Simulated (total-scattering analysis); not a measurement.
# G(r) of zinc-blende GaAs

The sample is zinc-blende GaAs at 980 K, 64 atoms in a periodic box. The method: ab initio molecular dynamics, DFT, PBEsol, plane waves, PAW, Langevin thermostat, no spin, fixed volume, run in the unnamed code. The density is 5.24 g/cm³, the mean pressure 1.3 GPa. All curves are averages over 0.9 ps.

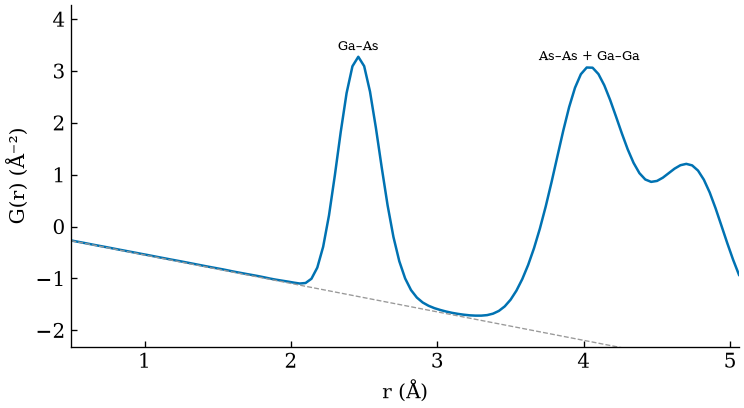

Here the peak at 2.46 Å comes mainly from Ga–As pairs and that at 4.04 Å from As–As and Ga–Ga pairs together. At small r no two atoms meet, and G(r) follows −4πρ₀r (dashed) with ρ₀ = 0.0437 atoms per Å³. Measured curves are checked by that slope. The curve includes the broadening of a measurement up to Q = 25 Å⁻¹ with a Lorch window. It is the one for X-rays.

Unless a measurement is named, the values are calculated.

The run (unnamed code, dynamics stopped short of 444 steps, PBEsol, GaAs, 64 atoms, k-mesh 1×1×1, cutoff 340 eV) took 1.8 h on 4 threads of Arm Neoverse V1, shared host.
